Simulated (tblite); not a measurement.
Run report: CH₂O₂ (charge +1), geometry relaxation

System: CH₂O₂, charge +1, multiplicity 2.
Method: GFN2-xTB geometry optimisation, gas phase (tblite 0.8.0).

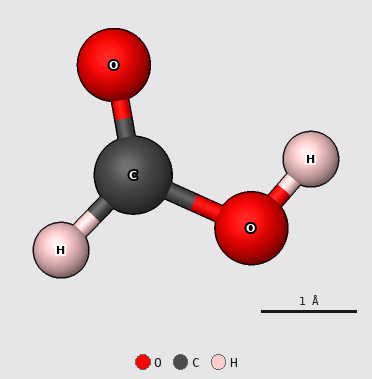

The starting structure (ball-and-stick view, seen at a tilt). Bond lengths as drawn: C–H 1.10 Å, C–O 1.18 to 1.36 Å and H–O 0.96 Å.

## The input
```
{"job": {"kind": "relax", "xc": "GFN2-xTB", "basis": "xTB"}, "charge": 1, "multiplicity": 2}
O     -0.674700     1.139000     0.005400
C     -0.423000    -0.010800    -0.031900
O      0.843400    -0.518100    -0.010000
H     -1.152900    -0.832400    -0.046800
H      1.441300     0.234100     0.013900
```

The first line tells a small driver script what to run in tblite; the rest is the geometry in Å.

Hardware: 1 CPU thread, shared host.

Run as:
```bash
OMP_NUM_THREADS=1 python <driver script> task.json out
```

## The program's output
```
step      E/eV     max force
  0    -290.33160    4.706
  1    -290.65874    1.423
  2    -290.70548    1.464
  3    -290.77327    0.994
  4    -290.82255    0.880
  5    -290.86284    0.745
  6    -290.88964    0.545
  7    -290.89578    0.187
  8    -290.89744    0.174
  9    -290.89887    0.145
 10    -290.90016    0.121
 11    -290.90059    0.063
 12    -290.90078    0.058
 13    -290.90092    0.038
 14    -290.90098    0.021
 15    -290.90099    0.006
```

## Trajectory as extended XYZ (Å, eV, eV/Å), 16 frames, from step=0 to step=15
```
5
Properties=species:S:1:pos:R:3:forces:R:3 step=0 energy=-290.33160
O    -0.6747    1.1390    0.0054   -1.0860   0.0090  -0.0910
C    -0.4230   -0.0108   -0.0319    4.6960   0.1310   0.2780
O     0.8434   -0.5181   -0.0100   -3.9190   0.2770  -0.1570
H    -1.1529   -0.8324   -0.0468   -0.8040  -0.8100  -0.0640
H     1.4413    0.2341    0.0139    1.1130   0.3930   0.0350
5
Properties=species:S:1:pos:R:3:forces:R:3 step=1 energy=-290.65874
O    -0.6902    1.1391    0.0041   -0.9330  -0.8400  -0.0990
C    -0.3559   -0.0090   -0.0280    0.1770   1.4000   0.1870
O     0.7875   -0.5142   -0.0122    0.7100   0.2320  -0.0430
H    -1.1644   -0.8440   -0.0478   -0.2030   0.1180  -0.0360
H     1.4572    0.2397    0.0144    0.2490  -0.9090  -0.0090
5
Properties=species:S:1:pos:R:3:forces:R:3 step=2 energy=-290.70548
O    -0.7052    1.1273    0.0026   -1.2920   0.6880  -0.0400
C    -0.3454    0.0110   -0.0249    0.2910  -0.2660   0.0950
O     0.7908   -0.5105   -0.0131    0.5390   0.0480  -0.0280
H    -1.1687   -0.8437   -0.0484    0.0020   0.2220  -0.0210
H     1.4626    0.2276    0.0144    0.4600  -0.6910  -0.0060
5
Properties=species:S:1:pos:R:3:forces:R:3 step=3 energy=-290.77327
O    -0.7519    1.1266   -0.0003   -0.6890   0.1120  -0.0070
C    -0.3225    0.0308   -0.0188   -0.4860  -0.1570  -0.0110
O     0.8033   -0.5045   -0.0149   -0.0830  -0.1980   0.0000
H    -1.1746   -0.8394   -0.0496    0.2710   0.3570   0.0090
H     1.4799    0.1981    0.0142    0.9870  -0.1150   0.0090
5
Properties=species:S:1:pos:R:3:forces:R:3 step=4 energy=-290.82255
O    -0.8052    1.1220   -0.0031   -0.1120  -0.1830   0.0310
C    -0.3122    0.0509   -0.0134   -0.6190  -0.3090  -0.1070
O     0.8100   -0.5031   -0.0166   -0.5180   0.2720   0.0420
H    -1.1748   -0.8287   -0.0506    0.3730   0.3180   0.0310
H     1.5162    0.1705    0.0142    0.8750  -0.0970   0.0030
5
Properties=species:S:1:pos:R:3:forces:R:3 step=5 energy=-290.86284
O    -0.8544    1.1137   -0.0051    0.2520  -0.2590   0.0540
C    -0.3122    0.0639   -0.0105   -0.6970  -0.2140  -0.1540
O     0.8073   -0.4931   -0.0172   -0.3110   0.5430   0.0720
H    -1.1687   -0.8139   -0.0509    0.3360   0.1620   0.0380
H     1.5622    0.1411    0.0142    0.4190  -0.2320  -0.0090
5
Properties=species:S:1:pos:R:3:forces:R:3 step=6 energy=-290.88964
O    -0.8865    1.1057   -0.0054    0.1630   0.0640   0.0510
C    -0.3264    0.0674   -0.0115   -0.0690  -0.2290  -0.1250
O     0.8023   -0.4756   -0.0162   -0.2240   0.4930   0.0630
H    -1.1578   -0.8001   -0.0504    0.1580  -0.0960   0.0250
H     1.6025    0.1143    0.0140   -0.0280  -0.2320  -0.0140
5
Properties=species:S:1:pos:R:3:forces:R:3 step=7 energy=-290.89578
O    -0.8899    1.1048   -0.0045    0.0700   0.0820   0.0320
C    -0.3321    0.0643   -0.0140   -0.0910   0.0890  -0.0720
O     0.7973   -0.4643   -0.0149    0.0470   0.1460   0.0380
H    -1.1523   -0.7986   -0.0498    0.0540  -0.1790   0.0120
H     1.6112    0.1055    0.0137   -0.0800  -0.1380  -0.0090
5
Properties=species:S:1:pos:R:3:forces:R:3 step=8 energy=-290.89744
O    -0.8875    1.1067   -0.0037   -0.0170   0.1200   0.0170
C    -0.3356    0.0640   -0.0159    0.0500   0.0950  -0.0340
O     0.7967   -0.4602   -0.0139   -0.0590   0.0010   0.0170
H    -1.1501   -0.8017   -0.0494    0.0320  -0.1710   0.0040
H     1.6106    0.1030    0.0135   -0.0060  -0.0450  -0.0040
5
Properties=species:S:1:pos:R:3:forces:R:3 step=9 energy=-290.89887
O    -0.8881    1.1098   -0.0028   -0.0290   0.0660   0.0010
C    -0.3368    0.0665   -0.0180   -0.0110   0.1440   0.0050
O     0.7946   -0.4564   -0.0128   -0.0290  -0.1080  -0.0010
H    -1.1476   -0.8070   -0.0491    0.0390  -0.1120  -0.0030
H     1.6120    0.0987    0.0133    0.0300   0.0100  -0.0010
5
Properties=species:S:1:pos:R:3:forces:R:3 step=10 energy=-290.90016
O    -0.8904    1.1142   -0.0019   -0.0380   0.0370  -0.0160
C    -0.3386    0.0723   -0.0199    0.0120   0.0650   0.0420
O     0.7922   -0.4537   -0.0117   -0.0500  -0.1090  -0.0180
H    -1.1438   -0.8143   -0.0488    0.0560  -0.0250  -0.0100
H     1.6148    0.0931    0.0130    0.0200   0.0310   0.0010
5
Properties=species:S:1:pos:R:3:forces:R:3 step=11 energy=-290.90059
O    -0.8922    1.1165   -0.0018   -0.0170   0.0090  -0.0170
C    -0.3388    0.0758   -0.0199   -0.0090   0.0180   0.0430
O     0.7906   -0.4539   -0.0116   -0.0200  -0.0530  -0.0170
H    -1.1414   -0.8176   -0.0489    0.0600   0.0170  -0.0090
H     1.6160    0.0909    0.0128   -0.0140   0.0090   0.0000
5
Properties=species:S:1:pos:R:3:forces:R:3 step=12 energy=-290.90078
O    -0.8928    1.1176   -0.0021   -0.0050   0.0000  -0.0110
C    -0.3389    0.0774   -0.0191   -0.0060  -0.0130   0.0290
O     0.7897   -0.4550   -0.0119   -0.0110  -0.0040  -0.0110
H    -1.1395   -0.8187   -0.0491    0.0510   0.0270  -0.0060
H     1.6157    0.0904    0.0128   -0.0290  -0.0100  -0.0010
5
Properties=species:S:1:pos:R:3:forces:R:3 step=13 energy=-290.90092
O    -0.8930    1.1183   -0.0025    0.0030  -0.0070  -0.0030
C    -0.3392    0.0781   -0.0180   -0.0050  -0.0190   0.0080
O     0.7889   -0.4560   -0.0123    0.0010   0.0230  -0.0020
H    -1.1372   -0.8189   -0.0493    0.0310   0.0220  -0.0010
H     1.6146    0.0901    0.0128   -0.0300  -0.0190  -0.0010
5
Properties=species:S:1:pos:R:3:forces:R:3 step=14 energy=-290.90098
O    -0.8930    1.1186   -0.0028    0.0030  -0.0070   0.0020
C    -0.3395    0.0781   -0.0173    0.0000  -0.0090  -0.0050
O     0.7884   -0.4563   -0.0126    0.0040   0.0190   0.0030
H    -1.1354   -0.8185   -0.0495    0.0100   0.0100   0.0010
H     1.6137    0.0898    0.0127   -0.0170  -0.0130  -0.0010
5
Properties=species:S:1:pos:R:3:forces:R:3 step=15 energy=-290.90099
O    -0.8931    1.1185   -0.0028    0.0000  -0.0040   0.0030
C    -0.3396    0.0780   -0.0172    0.0010   0.0000  -0.0060
O     0.7882   -0.4561   -0.0126    0.0020   0.0050   0.0030
H    -1.1347   -0.8182   -0.0495    0.0020   0.0030   0.0010
H     1.6133    0.0895    0.0127   -0.0050  -0.0040  -0.0010
```

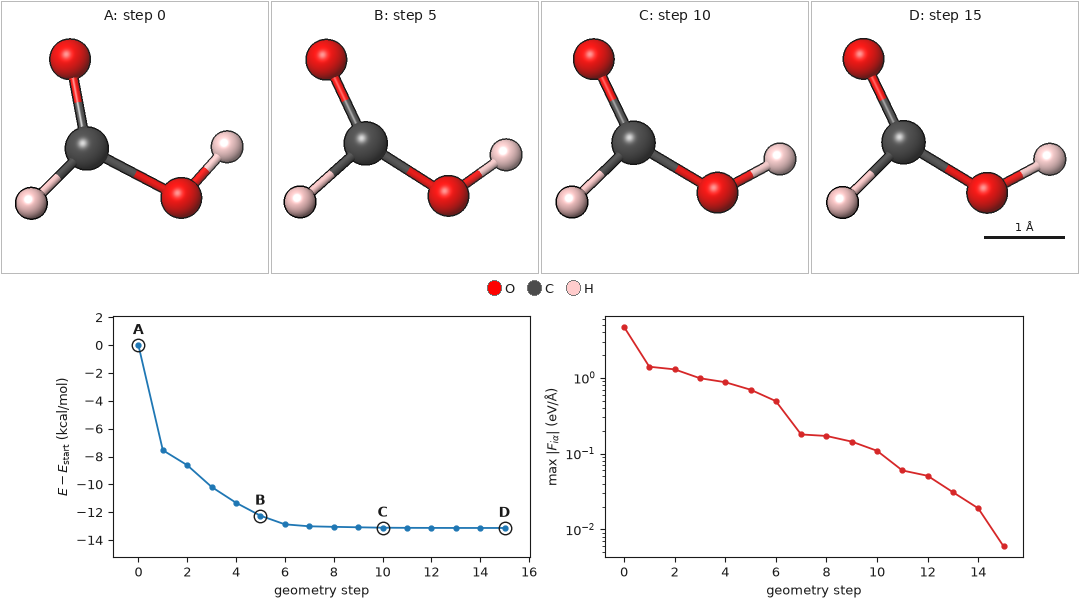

Frames of the relaxation (ball-and-stick view, seen at a tilt) above the curves, on which the letters mark them (steps are counted from 0).

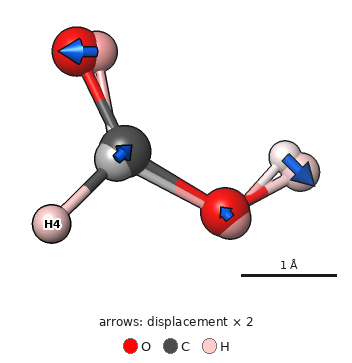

Start (faint) and end (solid) with the displacements as blue arrows, magnified 2 times (ball-and-stick view, seen at a tilt). The two geometries are laid on each other by the best rigid fit. After 15 geometry steps the energy has fallen by 13.1 kcal/mol. The largest force component goes from 4.7 to 0.006 eV/Å. The atom that moves furthest after the best rigid fit is H5 (0.22 Å). Largest moves by element: H 0.22 Å, O 0.22 Å, C 0.12 Å. Among the contacts that change: C2–O3 1.364 → 1.248 Å, C2–H4 1.099 → 1.198 Å, O3–H5 0.961 → 0.989 Å. Among the angles that change: O1–C2–O3 124.1° → 143.3°, O1–C2–H4 126.0° → 110.4°, C2–O3–H5 106.7° → 121.2°. (Atoms are counted from 1 in the order of the input.)

## Results in brief

- outcome: converged
- total energy: −290.9010 eV
- peak memory: 0.42 GiB

Run time: a run of the GFN2-xTB geometry optimisation behind this (5 atoms in its input) took 0.03 s on one thread of Arm Neoverse V1. The machine was shared with other jobs.
